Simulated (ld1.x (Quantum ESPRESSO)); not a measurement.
# Pseudopotential generation for Ga: TM, PBE

Aim: build the potential from the settings below, then test how well it stands in for the atom: other configurations, scattering, ghost states and the plane-wave cutoff that it needs.

Program: ld1.x (Quantum ESPRESSO) 7.5. Reference atom: PBE, scalar-relativistic, spherical and spin-unpolarised. All values are calculated.

### Step 1. Starting point

Typed settings, in words:

| Item | Value |
| --- | --- |
| element | gallium (Ga, Z = 31) |
| type | norm-conserving Troullier–Martins (Kleinman–Bylander form) |
| frozen core | [Ar] 3d10 |
| valence charge | 3 |
| reference configuration | 4s1 4p2 |
| partial waves | 4s (bound): rc 1.45 bohr; 4p (bound): rc 1.85 bohr; 4d channel at -0.15 Ry: rc 1.90 bohr |
| local potential | the d channel |
| core correction | a·sin(br)/r model core inside 1.30 bohr |

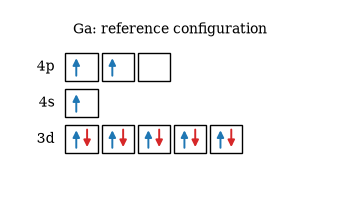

The outer shells as boxes. The arrows follow Hund's rule for the drawing; the calculation itself is spin-unpolarised.

An earlier all-electron run gives the scale for the radii.

All-electron outer shells of the reference configuration (PBE, scalar-relativistic, ld1.x):

| shell | level (eV) | outermost node (bohr) | outermost maximum (bohr) |
| --- | --- | --- | --- |
| 3p | -100.79 | 0.24 | 0.56 |
| 3d | -21.04 | – | 0.53 |
| 4s | -10.04 | 0.80 | 1.87 |
| 4p | -3.35 | 0.87 | 2.47 |

### Step 2. Generating the potential

Contents of Ga.in:

```
 &input
   title='Ga', zed=31., rel=1, dft='PBE', iswitch=3,
   config='[Ar] 3d10 4s1 4p2 4d-2',
   nld=3, rlderiv=2.05, eminld=-3.0, emaxld=5.0, deld=0.02
 /
 &inputp
   pseudotype=2, tm=.true., lloc=2,
   nlcc=.true., rcore=1.30,
   file_pseudopw='Ga.UPF', file_wfcaegen='ae.wfc', file_wfcncgen='nc.wfc', file_beta='beta', file_chi='chi'
 /
3
4S  1  0   1.00   0.00  1.45  1.45  0.0
4P  2  1   2.00   0.00  1.85  1.85  0.0
4D  3  2  -2.00  -0.15  1.90  1.90  0.0
 &test
   configts(1)='4s1 4p2'
 /
```

Run with:

```bash
ld1.x < Ga.in > Ga.out
```

Output in Ga.out (without the banner and most projector matrices):

```text
     Program LD1 v.7.5
     --------------------------- All-electron run ----------------------------

     Ga
     scalar relativistic calculation

     atomic number is 31.00
     dft =PBE   lsd =0 sic =0 latt =0  beta=0.20 tr2=1.0E-14
     Exchange-correlation= PBE
                           (   1   4   3   4   0   0   0)
     mesh =1205 r(mesh) = 101.09016 a.u. xmin = -7.00 dx = 0.01250
     1 Ry =  13.60569312 eV, c = 137.03599908

     n l     nl                  e(Ry)          e(Ha)          e(eV)
     1 0     1S 1( 2.00)      -752.0318      -376.0159    -10231.9136
     2 0     2S 1( 2.00)       -92.9156       -46.4578     -1264.1818
     2 1     2P 1( 6.00)       -80.8997       -40.4499     -1100.6968
     3 0     3S 1( 2.00)       -11.0293        -5.5147      -150.0616
     3 1     3P 1( 6.00)        -7.4082        -3.7041      -100.7938
     3 2     3D 1(10.00)        -1.5461        -0.7730       -21.0351
     4 0     4S 1( 1.00)        -0.7382        -0.3691       -10.0436
     4 1     4P 1( 2.00)        -0.2461        -0.1231        -3.3484

     final scf error:  8.5E-15 reached in  34 iterations

     Etot =   -3887.398627 Ry,   -1943.699314 Ha,  -52890.752772 eV

     Ekin =    3953.480589 Ry,    1976.740295 Ha,   53789.843665 eV
     Encl =   -9364.231684 Ry,   -4682.115842 Ha, -127406.862630 eV
     Eh   =    1674.170646 Ry,     837.085323 Ha,   22778.252041 eV
     Exc  =    -150.818178 Ry,     -75.409089 Ha,   -2051.985848 eV

     normalization and overlap integrals

     s(1S/1S) =  1.000000  <r> =   0.0486  <r2> =    0.0032  r(max) =   0.0319
     s(2S/2S) =  1.000000  <r> =   0.2178  <r2> =    0.0560  r(max) =   0.1833
     s(2P/2P) =  1.000000  <r> =   0.1907  <r2> =    0.0446  r(max) =   0.1464
     s(3S/3S) =  1.000000  <r> =   0.6518  <r2> =    0.4906  r(max) =   0.5647
     s(3P/3P) =  1.000000  <r> =   0.6791  <r2> =    0.5440  r(max) =   0.5647
     s(3D/3D) =  1.000000  <r> =   0.8064  <r2> =    0.8506  r(max) =   0.5305
     s(4S/4S) =  1.000000  <r> =   2.2935  <r2> =    6.1048  r(max) =   1.8748
     s(4P/4P) =  1.000000  <r> =   3.2135  <r2> =   12.3614  r(max) =   2.4683

     ------------------------ End of All-electron run ------------------------

     --------------------- Generating NC pseudopotential ---------------------

      Generating local pot.: lloc=2, matching radius rcloc =   1.9000

      Computing core charge for nlcc:

       r > 1.30 : true rho core
       r < 1.30 : rho core = a sin(br)/r    a=   6.42  b=   2.02

      Integrated core pseudo-charge :   5.83

      Wfc   4S  rcut= 1.442  Using Troullier-Martins method

      Wfc   4P  rcut= 1.852  Using Troullier-Martins method

     ------------------- End of pseudopotential generation -------------------

     [... the all-electron block is printed once more ...]


     Computing logarithmic derivative in   2.05913
     Computing logarithmic derivative in   2.05913
     Computing the partial wave expansion
     R is outside the sphere for l=    0 j= 0.00
     R is outside the sphere for l=    1 j= 0.00
       no projector for channel:   2

     ---------------------- Testing the pseudopotential ----------------------

     Ga
     scalar relativistic calculation

     atomic number is 31.00   valence charge is  3.00
     dft =PBE   lsd =0 sic =0 latt =0  beta=0.20 tr2=1.0E-14
     mesh =1205 r(mesh) = 101.09016 xmin = -7.00 dx = 0.01250

     n l     nl             e AE (Ry)        e PS (Ry)    De AE-PS (Ry)
     1 0     4S   1( 1.00)       -0.73819       -0.73819       -0.00000
     2 1     4P   1( 2.00)       -0.24611       -0.24610       -0.00000

     eps = 3.0E-17  iter =  4

     Etot =   -3887.398627 Ry,   -1943.699314 Ha,  -52890.752772 eV
     Etotps =   -10.840605 Ry,      -5.420302 Ha,    -147.493940 eV

     Ekin =       1.642992 Ry,       0.821496 Ha,      22.354045 eV
     Encl =      -4.594352 Ry,      -2.297176 Ha,     -62.509345 eV
     Ehrt =       2.825720 Ry,       1.412860 Ha,      38.445883 eV
     Ecxc =      -8.584508 Ry,      -4.292254 Ha,    -116.798187 eV
     (Ecc =      -7.016854 Ry,      -3.508427 Ha,     -95.469158 eV)
     Epseu=      -2.130456 Ry,      -1.065228 Ha,     -28.986336 eV

     ---------------------- End of pseudopotential test ----------------------
```

Wall time 1 s (1 thread, shared host). This counts the later configuration tests of the new file too.

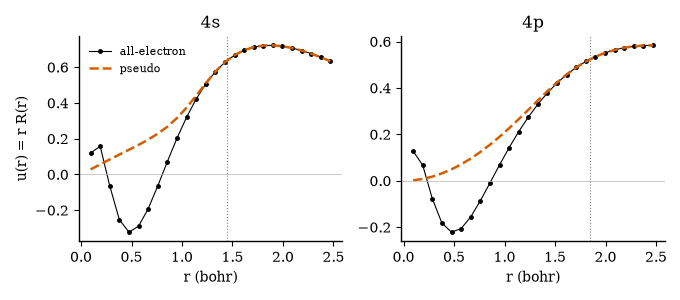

All-electron and pseudo partial waves (4s, 4p), with the matching radii dotted. The curves join 26 sampled radii, too few to resolve the innermost nodes.

### Step 3. Testing the new file in other configurations

Contents of Ga.test.in:

```
 &input
   title='Ga', zed=31., rel=1, dft='PBE', iswitch=2,
   config='[Ar] 3d10 4s1 4p2 4d-2'
 /
 &test
   file_pseudo='Ga.UPF', nconf=8,
   configts(1)='4s1 4p2',
   configts(2)='4s2 4p1',
   configts(3)='4s2 4p0',
   configts(4)='4s1 4p0',
   configts(5)='4s1 4p1',
   configts(6)='4s2 4p0.5',
   configts(7)='4s2 4p1.3',
   configts(8)='4s0 4p3'
 /
```

Run with:

```bash
ld1.x < Ga.test.in > Ga.test.out
```

Ga.test.out, the pseudopotential blocks, each with the warnings that came before it:

```text
     ---------------------- Testing the pseudopotential ----------------------

     Ga
     scalar relativistic calculation

     atomic number is 31.00   valence charge is  3.00
     dft =PBE   lsd =0 sic =0 latt =0  beta=0.20 tr2=1.0E-14
     mesh =1205 r(mesh) = 101.09016 xmin = -7.00 dx = 0.01250

     n l     nl             e AE (Ry)        e PS (Ry)    De AE-PS (Ry)
     1 0     4S   1( 1.00)       -0.73819       -0.73819       -0.00000
     2 1     4P   1( 2.00)       -0.24611       -0.24610       -0.00000

     eps = 1.9E-17  iter =  4

     Etot =   -3887.398627 Ry,   -1943.699314 Ha,  -52890.752772 eV
     Etotps =   -10.840605 Ry,      -5.420302 Ha,    -147.493940 eV

     Ekin =       1.642992 Ry,       0.821496 Ha,      22.354045 eV
     Encl =      -4.594352 Ry,      -2.297176 Ha,     -62.509345 eV
     Ehrt =       2.825720 Ry,       1.412860 Ha,      38.445883 eV
     Ecxc =      -8.584508 Ry,      -4.292254 Ha,    -116.798187 eV
     (Ecc =      -7.016854 Ry,      -3.508427 Ha,     -95.469158 eV)
     Epseu=      -2.130456 Ry,      -1.065228 Ha,     -28.986336 eV

     ---------------------- End of pseudopotential test ----------------------

     ---------------------- Testing the pseudopotential ----------------------

     Ga
     scalar relativistic calculation

     atomic number is 31.00   valence charge is  3.00
     dft =PBE   lsd =0 sic =0 latt =0  beta=0.20 tr2=1.0E-14
     mesh =1205 r(mesh) = 101.09016 xmin = -7.00 dx = 0.01250

     n l     nl             e AE (Ry)        e PS (Ry)    De AE-PS (Ry)
     1 0     4S   1( 2.00)       -0.65769       -0.65554       -0.00215
     2 1     4P   1( 1.00)       -0.18956       -0.18923       -0.00033

     eps = 5.8E-15  iter =  7

     Etot =   -3887.879138 Ry,   -1943.939569 Ha,  -52897.290452 eV
     Etotps =   -11.320169 Ry,      -5.660085 Ha,    -154.018747 eV
     dEtot_ae =      -0.480511 Ry
     dEtot_ps =      -0.479565 Ry,   Delta E=      -0.000946 Ry

     Ekin =       1.474066 Ry,       0.737033 Ha,      20.055684 eV
     Encl =      -4.544030 Ry,      -2.272015 Ha,     -61.824683 eV
     Ehrt =       3.041137 Ry,       1.520568 Ha,      41.376776 eV
     Ecxc =      -8.740354 Ry,      -4.370177 Ha,    -118.918577 eV
     (Ecc =      -7.016854 Ry,      -3.508427 Ha,     -95.469158 eV)
     Epseu=      -2.550987 Ry,      -1.275494 Ha,     -34.707947 eV

     ---------------------- End of pseudopotential test ----------------------

     ---------------------- Testing the pseudopotential ----------------------

     Ga
     scalar relativistic calculation

     atomic number is 31.00   valence charge is  3.00
     dft =PBE   lsd =0 sic =0 latt =0  beta=0.20 tr2=1.0E-14
     mesh =1205 r(mesh) = 101.09016 xmin = -7.00 dx = 0.01250

     n l     nl             e AE (Ry)        e PS (Ry)    De AE-PS (Ry)
     1 0     4S   1( 2.00)       -1.20034       -1.19909       -0.00125
     2 1     4P   1( 0.00)       -0.66647       -0.66640       -0.00007

     eps = 4.8E-15  iter =  5

     Etot =   -3887.461073 Ry,   -1943.730537 Ha,  -52891.602393 eV
     Etotps =   -10.902434 Ry,      -5.451217 Ha,    -148.335166 eV
     dEtot_ae =      -0.062446 Ry
     dEtot_ps =      -0.061829 Ry,   Delta E=      -0.000617 Ry

     Ekin =       1.036931 Ry,       0.518466 Ha,      14.108166 eV
     Encl =      -2.891179 Ry,      -1.445589 Ha,     -39.336492 eV
     Ehrt =       1.623239 Ry,       0.811619 Ha,      22.085290 eV
     Ecxc =      -8.368616 Ry,      -4.184308 Ha,    -113.860819 eV
     (Ecc =      -7.016854 Ry,      -3.508427 Ha,     -95.469158 eV)
     Epseu=      -2.302809 Ry,      -1.151404 Ha,     -31.331311 eV

     ---------------------- End of pseudopotential test ----------------------

     BEWARE! Errors in PS-KS equations
     Warning: n=1, l=0 expected 0 nodes, found 1
     Warning: n=2, l=1 expected 0 nodes, found 1
     ---------------------- Testing the pseudopotential ----------------------

     Ga
     scalar relativistic calculation

     atomic number is 31.00   valence charge is  3.00
     dft =PBE   lsd =0 sic =0 latt =0  beta=0.20 tr2=1.0E-14
     mesh =1205 r(mesh) = 101.09016 xmin = -7.00 dx = 0.01250

     n l     nl             e AE (Ry)        e PS (Ry)    De AE-PS (Ry)
     1 0     4S   1( 1.00)       -1.91606       -2.01334        0.09728  !
     2 1     4P   1( 0.00)       -1.30377       -1.30377        0.00000

     eps = 1.7E-16  iter = 26

     Etot =   -3885.908206 Ry,   -1942.954103 Ha,  -52870.474558 eV
     Etotps =    -9.030189 Ry,      -4.515094 Ha,    -122.861980 eV
     dEtot_ae =       1.490421 Ry
     dEtot_ps =       1.810416 Ry,   Delta E=      -0.319994 Ry

     Ekin =      -2.013335 Ry,      -1.006668 Ha,     -27.392822 eV
     Encl =       0.000000 Ry,       0.000000 Ha,       0.000000 eV
     Ehrt =       0.000000 Ry,       0.000000 Ha,       0.000000 eV
     Ecxc =      -7.016854 Ry,      -3.508427 Ha,     -95.469158 eV
     (Ecc =      -7.016854 Ry,      -3.508427 Ha,     -95.469158 eV)

     ---------------------- End of pseudopotential test ----------------------

     ---------------------- Testing the pseudopotential ----------------------

     Ga
     scalar relativistic calculation

     atomic number is 31.00   valence charge is  3.00
     dft =PBE   lsd =0 sic =0 latt =0  beta=0.20 tr2=1.0E-14
     mesh =1205 r(mesh) = 101.09016 xmin = -7.00 dx = 0.01250

     n l     nl             e AE (Ry)        e PS (Ry)    De AE-PS (Ry)
     1 0     4S   1( 1.00)       -1.28054       -1.28329        0.00275
     2 1     4P   1( 1.00)       -0.73071       -0.73221        0.00150

     eps = 3.1E-16  iter =  7

     Etot =   -3886.919219 Ry,   -1943.459609 Ha,  -52884.230082 eV
     Etotps =   -10.360614 Ry,      -5.180307 Ha,    -140.963332 eV
     dEtot_ae =       0.479409 Ry
     dEtot_ps =       0.479991 Ry,   Delta E=      -0.000582 Ry

     Ekin =       1.267045 Ry,       0.633523 Ha,      17.239030 eV
     Encl =      -3.002378 Ry,      -1.501189 Ha,     -40.849430 eV
     Ehrt =       1.457023 Ry,       0.728512 Ha,      19.823809 eV
     Ecxc =      -8.200700 Ry,      -4.100350 Ha,    -111.576206 eV
     (Ecc =      -7.016854 Ry,      -3.508427 Ha,     -95.469158 eV)
     Epseu=      -1.881605 Ry,      -0.940802 Ha,     -25.600536 eV

     ---------------------- End of pseudopotential test ----------------------

     ---------------------- Testing the pseudopotential ----------------------

     Ga
     scalar relativistic calculation

     atomic number is 31.00   valence charge is  3.00
     dft =PBE   lsd =0 sic =0 latt =0  beta=0.20 tr2=1.0E-14
     mesh =1205 r(mesh) = 101.09016 xmin = -7.00 dx = 0.01250

     n l     nl             e AE (Ry)        e PS (Ry)    De AE-PS (Ry)
     1 0     4S   1( 2.00)       -0.91338       -0.91129       -0.00209
     2 1     4P   1( 0.50)       -0.41320       -0.41273       -0.00047

     eps = 3.2E-16  iter =  7

     Etot =   -3887.729917 Ry,   -1943.864958 Ha,  -52895.260192 eV
     Etotps =   -11.171151 Ry,      -5.585575 Ha,    -151.991251 eV
     dEtot_ae =      -0.331289 Ry
     dEtot_ps =      -0.330546 Ry,   Delta E=      -0.000743 Ry

     Ekin =       1.300123 Ry,       0.650061 Ha,      17.689073 eV
     Encl =      -3.743551 Ry,      -1.871776 Ha,     -50.933607 eV
     Ehrt =       2.313868 Ry,       1.156934 Ha,      31.481781 eV
     Ecxc =      -8.568920 Ry,      -4.284460 Ha,    -116.586096 eV
     (Ecc =      -7.016854 Ry,      -3.508427 Ha,     -95.469158 eV)
     Epseu=      -2.472671 Ry,      -1.236335 Ha,     -33.642402 eV

     ---------------------- End of pseudopotential test ----------------------

     ---------------------- Testing the pseudopotential ----------------------

     Ga
     scalar relativistic calculation

     atomic number is 31.00   valence charge is  3.00
     dft =PBE   lsd =0 sic =0 latt =0  beta=0.20 tr2=1.0E-14
     mesh =1205 r(mesh) = 101.09016 xmin = -7.00 dx = 0.01250

     n l     nl             e AE (Ry)        e PS (Ry)    De AE-PS (Ry)
     1 0     4S   1( 2.00)       -0.52577       -0.52382       -0.00195
     2 1     4P   1( 1.30)       -0.07511       -0.07500       -0.00011

     eps = 7.0E-15  iter =  9

     Etot =   -3887.918382 Ry,   -1943.959191 Ha,  -52897.824395 eV
     Etotps =   -11.359350 Ry,      -5.679675 Ha,    -154.551825 eV
     dEtot_ae =      -0.519755 Ry
     dEtot_ps =      -0.518745 Ry,   Delta E=      -0.001010 Ry

     Ekin =       1.533122 Ry,       0.766561 Ha,      20.859184 eV
     Encl =      -4.965861 Ry,      -2.482931 Ha,     -67.563981 eV
     Ehrt =       3.460765 Ry,       1.730383 Ha,      47.086113 eV
     Ecxc =      -8.822859 Ry,      -4.411429 Ha,    -120.041108 eV
     (Ecc =      -7.016854 Ry,      -3.508427 Ha,     -95.469158 eV)
     Epseu=      -2.564517 Ry,      -1.282259 Ha,     -34.892032 eV

     ---------------------- End of pseudopotential test ----------------------

     ---------------------- Testing the pseudopotential ----------------------

     Ga
     scalar relativistic calculation

     atomic number is 31.00   valence charge is  3.00
     dft =PBE   lsd =0 sic =0 latt =0  beta=0.20 tr2=1.0E-14
     mesh =1205 r(mesh) = 101.09016 xmin = -7.00 dx = 0.01250

     n l     nl             e AE (Ry)        e PS (Ry)    De AE-PS (Ry)
     1 0     4S   1( 0.00)       -0.80735       -0.81139        0.00404
     2 1     4P   1( 3.00)       -0.29537       -0.29625        0.00088

     eps = 2.7E-15  iter =  7

     Etot =   -3886.896388 Ry,   -1943.448194 Ha,  -52883.919461 eV
     Etotps =   -10.336894 Ry,      -5.168447 Ha,    -140.640601 eV
     dEtot_ae =       0.502239 Ry
     dEtot_ps =       0.503711 Ry,   Delta E=      -0.001472 Ry

     Ekin =       1.900286 Ry,       0.950143 Ha,      25.854703 eV
     Encl =      -4.695416 Ry,      -2.347708 Ha,     -63.884390 eV
     Ehrt =       2.669616 Ry,       1.334808 Ha,      36.321971 eV
     Ecxc =      -8.441178 Ry,      -4.220589 Ha,    -114.848082 eV
     (Ecc =      -7.016854 Ry,      -3.508427 Ha,     -95.469158 eV)
     Epseu=      -1.770200 Ry,      -0.885100 Ha,     -24.084802 eV

     ---------------------- End of pseudopotential test ----------------------
```

1 test gave no usable energy difference (4s1 4p0).

Energies count from the reference configuration 4s1 4p2; the error is all-electron less pseudo.

| valence configuration | charge | ΔE all-electron (eV) | error AE − PS (meV) |
| --- | --- | --- | --- |
| 4s2 4p1 | 0 | -6.538 | -13 |
| 4s2 4p0 | +1 | -0.850 | -8.4 |
| 4s1 4p1 | +1 | 6.523 | -7.9 |
| 4s2 4p0.5 | +0.5 | -4.507 | -10 |
| 4s2 4p1.3 | -0.3 | -7.072 | -14 |
| 4s0 4p3 | 0 | 6.833 | -20 |

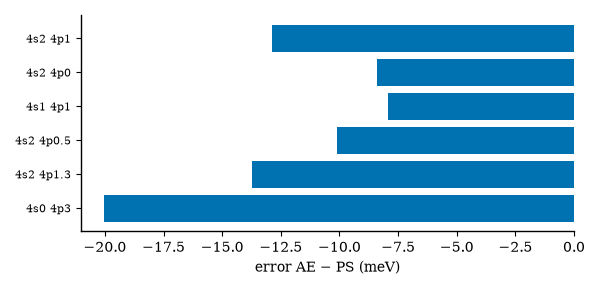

Error of the potential in each test configuration.

### Step 4. Does it scatter like the atom?

Taken from the files of the generation run. The phase is arctan(r·u′/u) with u = r·R, unwrapped, with energies in Ry. A pole is an energy at which the radial function vanishes at the test radius. The pseudo phase is shifted by a multiple of π to meet the all-electron one at the reference energy. Levels narrower than the energy grid can be missing from the poles. The last column is the largest difference on the grid between −1 and +1 Ry.

| channel | radius (bohr) | reference (Ry) | poles AE | poles PS | window around the reference with phases within 0.05 rad (Ry) | largest difference near zero (rad) |
| --- | --- | --- | --- | --- | --- | --- |
| s | 2.06 | -0.74 | 2.25 | 0.04, 3.33 | below -0.3 | 3.052 |
| p | 2.06 | -0.25 | 3.72 | 4.00 | the whole range | 0.008 |
| d | 2.06 | -0.15 | -1.41 | 0.32 | -0.8 to 0.1 | 2.946 |

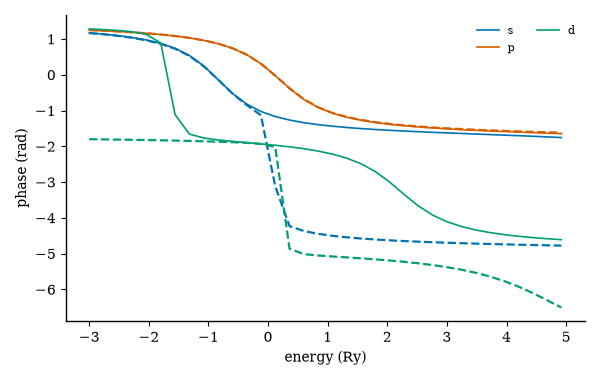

Phases by channel: all-electron solid, pseudo dashed.

### Step 5. Plane-wave convergence, by spherical Bessel functions

A separate test, outside the generator: the pseudo-atom's Hamiltonian at the reference potential is diagonalised in spherical Bessel functions j_l(qr) that vanish at 20 bohr, with q² up to the cutoff.

All-electron valence levels (Ry): 4s -0.7382, 4p -0.2461. The lowest levels of each channel (Ry) by cutoff; the last column sums, over occupied levels, occupation times the distance from the level at 400 Ry. A positive value at high cutoff is not a bound level.

```tsv
cutoff (Ry)	s #1	s #2	p #1	p #2	d #1	f #1	Σ f·Δε (mRy)
8	-16.9207	-0.7099	-0.2455	0.0200	0.0460	0.1028	30.6
12	-30.5520	-0.7250	-0.2458	0.0200	0.0459	0.1028	15.0
21	-43.9393	-0.7278	-5.2837	-0.2460	0.0459	0.1028	11.8
25	-45.0749	-0.7300	-9.4525	-0.2462	0.0459	0.1028	9.2
30	-45.8198	-0.7335	-12.7167	-0.2463	0.0459	0.1028	5.4
45	-46.3656	-0.7378	-17.1466	-0.2464	0.0458	0.1028	0.9
55	-46.6039	-0.7379	-18.1594	-0.2464	0.0458	0.1028	0.8
400	-46.7626	-0.7387	-19.2638	-0.2464	0.0453	0.1028	0.0
```

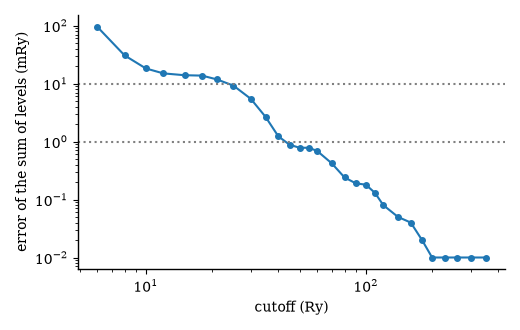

Occupation-weighted error of the valence levels against the cutoff; the dotted lines mark 10 and 1 mRy.

The sum stays within 10 mRy from 25 Ry and within 1 mRy from 45 Ry. The sum leaves out empty levels, which can need more. Ghost test: ghost states, bound below the all-electron valence or empty levels of the same l: s at -636.2 eV, p at -262.1 eV.

### Step 6. Summary of results

```
                                                quantity                                   value
               cutoffs for 10 and 1 mRy, occupied levels                         25 Ry and 45 Ry
                                            bound ghosts        s at -636.24 eV, p at -262.10 eV
                            largest test error (AE − PS)  -20 meV, for 4s0 4p3 (1 test unsolved)
largest phase difference near zero energy, channels read                               3.052 rad
```

**Reading.** A bound ghost (s, p) makes it unfit for use: electrons can fall into a state that the atom doesn't have. By total energies transferability is good where solved: the largest error is 20 meV on 6.8 eV, for 4s0 4p3. Atomic tests can pass in spite of a ghost, since they solve only for the levels asked. Of the tests 1 gave no usable energy difference, which is a warning in itself. By its cutoff, 25 Ry for the looser tolerance, it is soft on the atom at that tolerance. The slowest occupied level is 4s: taken alone it needs 45 Ry to come within 1 mRy, against 6 Ry or less for 4p. Near zero energy the largest phase difference among the channels read is 3.05 rad, in the s channel. A step near π is an extra or missing state, not a misfit of shape. The pseudo curves have poles with no partner nearby in the atom's: s at 0.04 Ry, d at 0.32 Ry. At positive energy that is a spurious or a displaced resonance. All of this concerns the isolated atom, not yet a solid.
